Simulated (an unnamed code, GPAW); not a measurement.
# Screening of a field by 1T-HfS2 under arsenene, AB, part 2 of 3

How does 1T-HfS2 under arsenene, AB screen a perpendicular field?

GPAW 26.7.0 and the unnamed code; unnamed-code plane waves; layer without images along its normal, relaxation of atoms and in-plane cell, with D3(BJ) dispersion; PAW set soft_1 (the session's first sound run).

So far. Step 2 (Relaxation): The relaxation lowered the energy of the cell by 0.273 eV.

## Step 3: The slab's potential

The work function is the vacuum plateau of the electrostatic potential less the Fermi level; a dipole layer lets the two faces have plateaus of their own.

This step: GPAW, PAW setups; slab in vacuum (GPAW 26.7.0).

The cell differs from the one that the last finished run ended in (c 39.024 → 21.372 Å).

run.py

```python
import json
import numpy as np
from ase import Atoms
from gpaw import GPAW, PW

slab = Atoms(
    ['S', 'Hf', 'S', 'As', 'As'],
    positions=[
        [1.79872, 1.03849, 7.00000],
        [-0.00000, -0.00000, 8.46158],
        [0.00000, 2.07698, 9.92994],
        [-0.00000, -0.00000, 12.98164],
        [1.79872, 1.03849, 14.37155]],
    cell=[[3.59743, 0.0, -0.0], [-1.79872, 3.11547, -0.0], [-0.0, -0.0, 21.3716]],
    pbc=[True, True, False])

slab.calc = GPAW(mode=PW(400), xc='PBE', kpts={'size': (9, 9, 1), 'gamma': True},
                 occupations={'name': 'fermi-dirac', 'width': 0.05}, nbands='160%',
                 convergence={'density': 1e-05}, maxiter=200,
                 poissonsolver={'dipolelayer': 'xy'},
                 symmetry={'tolerance': 1e-3}, txt='slab.txt')
result = {}
energy = slab.get_potential_energy()
fermi = slab.calc.get_fermi_level()
v = slab.calc.get_electrostatic_potential().mean((0, 1)) - fermi
n = slab.calc.get_pseudo_density().mean((0, 1))
L = slab.cell[2, 2]
z = np.arange(len(v)) * L / len(v)
low, high = slab.positions[:, 2].min(), slab.positions[:, 2].max()
below, above = np.interp([low - 4.8, high + 4.8], z, v)
slopes = [np.interp(x, z, np.gradient(v, z)) for x in (low - 4.8, high + 4.8)]
eps = np.array([[slab.calc.get_eigenvalues(k, s) for k in range(len(slab.calc.get_ibz_k_points()))]
                for s in range(slab.calc.get_number_of_spins())]) - fermi
top, bottom = eps[eps < 0].max(), eps[eps > 0].min()
dipole = slab.get_dipole_moment()[2]
print(f'energy {energy:.4f} eV, Fermi level {fermi:.4f} eV, dipole {dipole:.5f} e A')
print(f'potential 4.8 A off the faces, from the Fermi level: lower {below:.4f} eV, upper {above:.4f} eV')
print(f'slope of the potential there: lower {slopes[0]:.5f}, upper {slopes[1]:.5f} eV/A')
print(f'nearest levels on the mesh: {top:.4f} and {bottom:.4f} eV')
print('magnetic moment', round(slab.get_magnetic_moment(), 3))
result.update(energy=energy, fermi=fermi, dipole=dipole, below=below, above=above, slopes=slopes, edges=[top, bottom],
              z=z.tolist(), v=v.tolist(), n=n.tolist(), positions=slab.positions.tolist(),
              forces=slab.get_forces(apply_constraint=False).tolist(), moments=slab.get_magnetic_moments().tolist())
json.dump(result, open('result.json', 'w'))
```

Command:

```sh
> OMP_NUM_THREADS=1 OPENBLAS_NUM_THREADS=1 python run.py
```

Log:

```text
energy -29.6672 eV, Fermi level -0.0321 eV, dipole 0.00065 e A
potential 4.8 A off the faces, from the Fermi level: lower 5.3123 eV, upper 5.2986 eV
slope of the potential there: lower -0.00005, upper 0.00030 eV/A
nearest levels on the mesh: -0.1055 and 0.1395 eV
magnetic moment 0.0
```

Numbers from this step:

* dipole along the normal: 6.51e-4 e·Å
* levels nearest the Fermi level on the mesh: -0.1055, 0.1395 eV from the Fermi level
* upper work function: 5.299 eV
* lower work function: 5.312 eV

The electrostatic potential energy of an electron (without an applied field's), less the Fermi level, planar mean oscillates, so the rows of the table below give means over windows of 2 Å about each position, cut where the curve ends. Its maxima inside the range that stand out by 2 % of the span (Å: eV): 7.6: -6.79, 9.3: -6.68, 11.3: 4.38, 13.7: -6.17. Its minima: 7.1: -14.5, 8.4: -18.3, 9.9: -14.5, 13.0: -13.8, 14.3: -13.8.

Electrostatic potential energy of an electron (without an applied field's), less the Fermi level, planar mean against z; means over each step:

```
z (Å)  electrostatic potential energy of an electron (without an applied field's), less the Fermi level, planar mean (eV)
    0                                                                                                                5.31
    2                                                                                                                5.31
    4                                                                                                                5.30
    6                                                                                                               0.398
    8                                                                                                               -12.4
   10                                                                                                               -6.35
   12                                                                                                              -0.720
   14                                                                                                               -9.40
   16                                                                                                                3.95
   18                                                                                                                5.29
   20                                                                                                                5.30
```

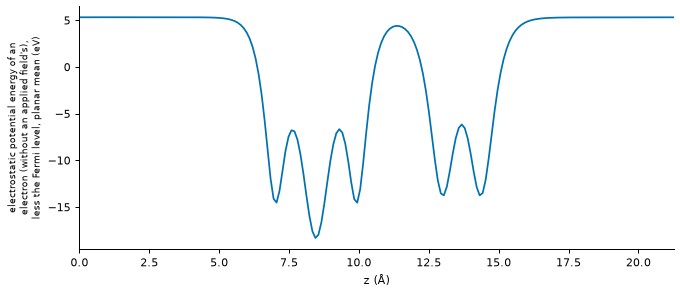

Electrostatic potential energy of an electron (without an applied field's), less the Fermi level, planar mean against z.

The pseudo valence density, planar mean oscillates, so the rows of the table below give means over windows of 1.07 Å about each position, cut where the curve ends. Its maxima inside the range that stand out by 2 % of the span (Å: e/Å³): 8.5: 0.921, 12.6: 0.251, 13.7: 0.390, 14.7: 0.251. Its minima: 11.3: 0.0466, 13.0: 0.172, 14.3: 0.171.

Pseudo valence density, planar mean against z; means over each step:

```
z (Å)  pseudo valence density, planar mean (e/Å³)
 2.67                                      4.4e-6
 3.74                                      1.2e-4
 4.81                                     0.00359
 5.88                                      0.0926
 6.95                                       0.353
 8.02                                       0.634
 9.09                                       0.543
10.16                                       0.318
11.23                                      0.0773
12.30                                       0.177
13.37                                       0.302
14.44                                       0.236
15.51                                      0.0923
16.58                                     0.00578
17.65                                      3.2e-4
18.72                                      1.9e-5
```

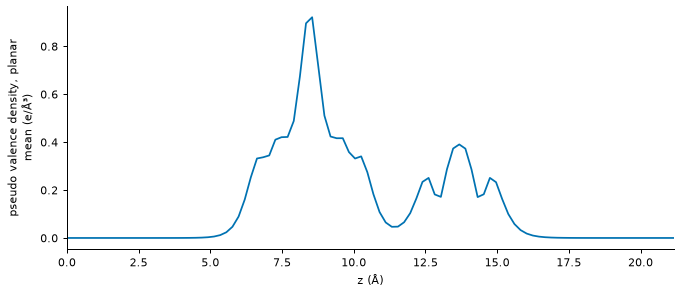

Pseudo valence density, planar mean against z.

Force by atom:

```
atom  x (eV/Å)  y (eV/Å)  z (eV/Å)   size
  S1     0.000     0.000    -0.116  0.116
 Hf2     0.000     0.000    -0.063  0.063
  S3     0.000     0.000     0.014  0.014
 As4     0.000     0.000     0.019  0.019
 As5     0.000     0.000     0.146  0.146
```

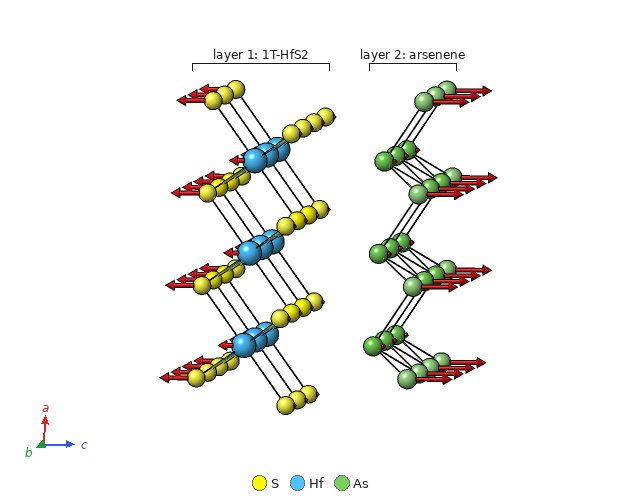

Force as arrows, the longest 0.146 eV/Å. 2×2×1 cells are drawn. Some periodic images of atoms are drawn too.

The potential is flat to 3.0e-4 eV/Å where it is read, so the vacuum is wide enough. The geometry is the other program's minimum (found with a dispersion term); here the largest force on a free atom is 0.15 eV/Å.

## Step 4: Field on

A uniform field along the normal polarises the slab; the atoms stay fixed, so this is the electronic response alone.

Edit run.py of step 3 so:

```diff
@@ -4,2 +4,3 @@
 from gpaw import GPAW, PW
+from gpaw.external import ConstantElectricField
 
@@ -20,2 +21,3 @@
                  poissonsolver={'dipolelayer': 'xy'},
+                 external=ConstantElectricField(-0.2, [0, 0, 1]),
                  symmetry={'tolerance': 1e-3}, txt='slab.txt')
```

Log:

```text
energy -29.6793 eV, Fermi level -0.0559 eV, dipole -0.11265 e A
potential 4.8 A off the faces, from the Fermi level: lower 4.4368 eV, upper 6.2554 eV
slope of the potential there: lower -0.00004, upper 0.00048 eV/A
nearest levels on the mesh: -0.1506 and 0.1845 eV
magnetic moment 0.0
```

This step gave:

```
dipole along the normal                                         : -0.1126 e·Å
levels nearest the Fermi level on the mesh                      : -0.1506, 0.1845 eV from the Fermi level
potential below the slab, the applied field's own ramp left out : 4.437 eV from the Fermi level
potential above the slab, the applied field's own ramp left out : 6.255 eV from the Fermi level
```

The electrostatic potential energy of an electron (without an applied field's), less the Fermi level, planar mean oscillates, so the rows of the table below give means over windows of 2.14 Å about each position, cut where the curve ends. Its maxima inside the range that stand out by 2 % of the span (Å: eV): 7.6: -7.36, 9.3: -6.92, 11.4: 4.51, 13.7: -5.61, 20.4: 6.26. Its minima: 7.1: -15.2, 8.4: -18.7, 9.9: -14.7, 13.0: -13.3, 14.3: -13.1.

The electrostatic potential energy of an electron (without an applied field's), less the Fermi level, planar mean by z; means over each step:

```
z (Å)  electrostatic potential energy of an electron (without an applied field's), less the Fermi level, planar mean (eV)
 1.07                                                                                                                4.52
 3.21                                                                                                                4.44
 5.35                                                                                                                3.50
 7.49                                                                                                               -11.5
 9.63                                                                                                               -9.40
11.77                                                                                                               0.910
13.91                                                                                                               -9.16
16.05                                                                                                                4.88
18.19                                                                                                                6.25
20.33                                                                                                                6.21
```

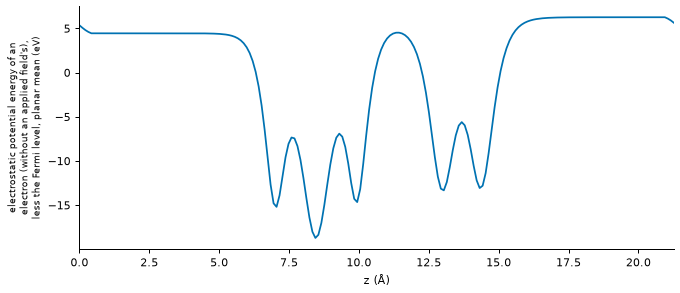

Electrostatic potential energy of an electron (without an applied field's), less the Fermi level, planar mean, plotted against z.

Force by atom:

```
atom  x (eV/Å)  y (eV/Å)  z (eV/Å)   size
  S1     0.000     0.000    -0.080  0.080
 Hf2     0.000     0.000    -0.122  0.122
  S3     0.000     0.000     0.037  0.037
 As4     0.000     0.000     0.032  0.032
 As5     0.000     0.000     0.133  0.133
```

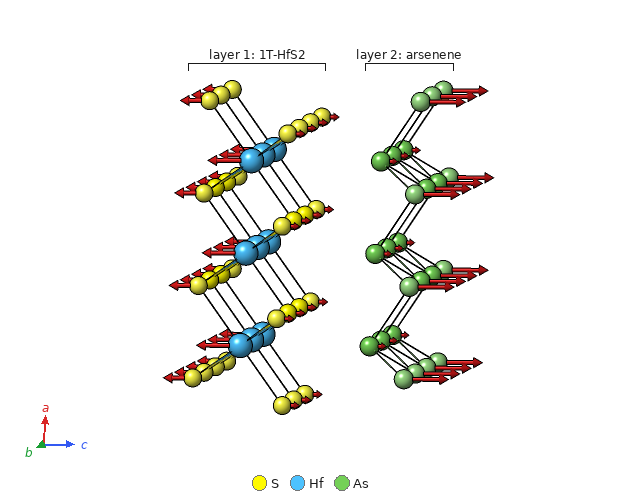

Force as arrows, the longest 0.133 eV/Å. 2×2×1 cells are drawn. Some periodic images of atoms are drawn too.

The dipole is now -0.113 e Å, against 6.5e-4 in the run without a field.

## Step 5: In a field

Edit run.py of step 4 so:

```diff
@@ -21,3 +21,3 @@
                  poissonsolver={'dipolelayer': 'xy'},
-                 external=ConstantElectricField(-0.2, [0, 0, 1]),
+                 external=ConstantElectricField(-0.1, [0, 0, 1]),
                  symmetry={'tolerance': 1e-3}, txt='slab.txt')
```

Log:

```text
energy -29.6705 eV, Fermi level -0.0436 eV, dipole -0.05610 e A
potential 4.8 A off the faces, from the Fermi level: lower 4.8722 eV, upper 5.7779 eV
slope of the potential there: lower -0.00004, upper 0.00038 eV/A
nearest levels on the mesh: -0.1261 and 0.1604 eV
magnetic moment 0.0
```

This step gave:

```yaml
dipole_along_the_normal: -0.05610 e·Å
levels_nearest_the_fermi_level_on_the_mesh: -0.1261, 0.1604 eV from the Fermi level
potential_below_the_slab_the_applied_field_s_own_ramp_left_out: 4.872 eV from the Fermi level
potential_above_the_slab_the_applied_field_s_own_ramp_left_out: 5.778 eV from the Fermi level
```

The electrostatic potential energy of an electron (without an applied field's), less the Fermi level, planar mean oscillates, so the rows of the table below give means over windows of 2 Å about each position, cut where the curve ends. Its maxima inside the range that stand out by 2 % of the span (Å: eV): 7.6: -7.07, 9.3: -6.80, 11.3: 4.44, 13.7: -5.89. Its minima: 7.1: -14.9, 8.4: -18.5, 9.9: -14.6, 13.0: -13.5, 14.3: -13.4.

Table of electrostatic potential energy of an electron (without an applied field's), less the Fermi level, planar mean by z; means over each step:

```
z (Å)  electrostatic potential energy of an electron (without an applied field's), less the Fermi level, planar mean (eV)
    0                                                                                                                4.96
    2                                                                                                                4.87
    4                                                                                                                4.86
    6                                                                                                            -0.00779
    8                                                                                                               -12.6
   10                                                                                                               -6.40
   12                                                                                                              -0.602
   14                                                                                                               -9.09
   16                                                                                                                4.41
   18                                                                                                                5.77
   20                                                                                                                5.78
```

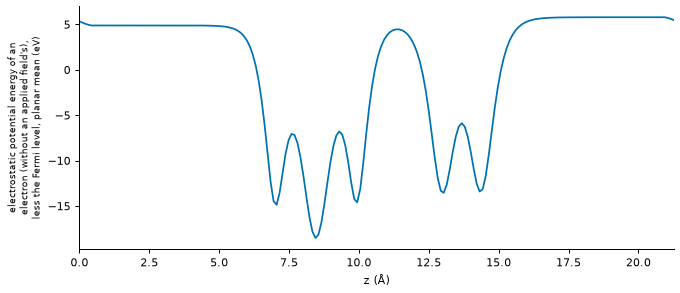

Electrostatic potential energy of an electron (without an applied field's), less the Fermi level, planar mean, plotted against z.

Force by atom:

```
atom  x (eV/Å)  y (eV/Å)  z (eV/Å)   size
  S1     0.000     0.000    -0.097  0.097
 Hf2     0.000     0.000    -0.092  0.092
  S3     0.000     0.000     0.024  0.024
 As4     0.000     0.000     0.027  0.027
 As5     0.000     0.000     0.139  0.139
```

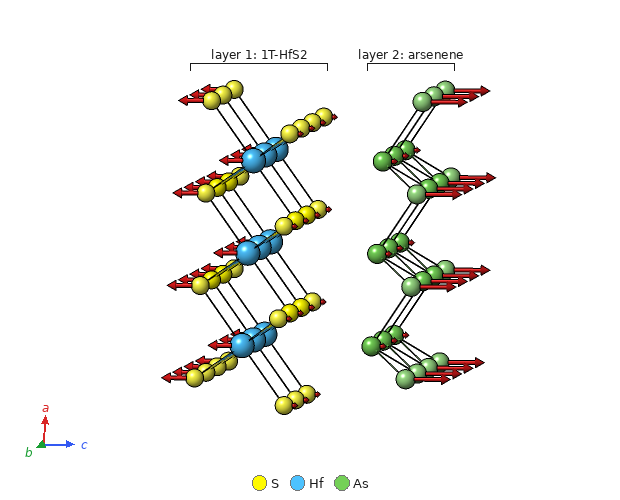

Force as arrows, the longest 0.139 eV/Å. 2×2×1 cells are drawn. Some periodic images of atoms are drawn too.

The dipole is now -0.0561 e Å, against 6.5e-4 in the run without a field.

## Step 6: Field on

Edit run.py of step 5 so:

```diff
@@ -21,3 +21,3 @@
                  poissonsolver={'dipolelayer': 'xy'},
-                 external=ConstantElectricField(-0.1, [0, 0, 1]),
+                 external=ConstantElectricField(-0.05, [0, 0, 1]),
                  symmetry={'tolerance': 1e-3}, txt='slab.txt')
```

Log:

```text
energy -29.6682 eV, Fermi level -0.0377 eV, dipole -0.02769 e A
potential 4.8 A off the faces, from the Fermi level: lower 5.0916 eV, upper 5.5386 eV
slope of the potential there: lower -0.00005, upper 0.00034 eV/A
nearest levels on the mesh: -0.1151 and 0.1494 eV
magnetic moment 0.0
```

The electrostatic potential energy of an electron (without an applied field's), less the Fermi level, planar mean oscillates, so the rows of the table below give means over windows of 2 Å about each position, cut where the curve ends. Its maxima inside the range that stand out by 2 % of the span (Å: eV): 7.6: -6.93, 9.3: -6.74, 11.3: 4.41, 13.7: -6.03. Its minima: 7.1: -14.7, 8.4: -18.4, 9.9: -14.6, 13.0: -13.7, 14.3: -13.6.

Table of electrostatic potential energy of an electron (without an applied field's), less the Fermi level, planar mean by z; means over each step:

```
z (Å)  electrostatic potential energy of an electron (without an applied field's), less the Fermi level, planar mean (eV)
    0                                                                                                                5.13
    2                                                                                                                5.09
    4                                                                                                                5.08
    6                                                                                                               0.194
    8                                                                                                               -12.5
   10                                                                                                               -6.37
   12                                                                                                              -0.661
   14                                                                                                               -9.24
   16                                                                                                                4.18
   18                                                                                                                5.53
   20                                                                                                                5.54
```

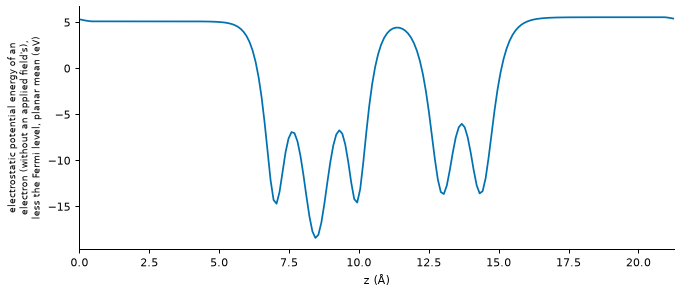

Electrostatic potential energy of an electron (without an applied field's), less the Fermi level, planar mean against z.

[end of part 2 of 3]

[Logs are printed without paths, hosts, clocks, repeated set-up lines and the standing remarks that a program may print on its own settings, such as how far it seeks lower states.]

[Hosts, paths, dates, database ids (printed as entryN), source tags and the programs' standing remarks are cut or masked in the printed files.]
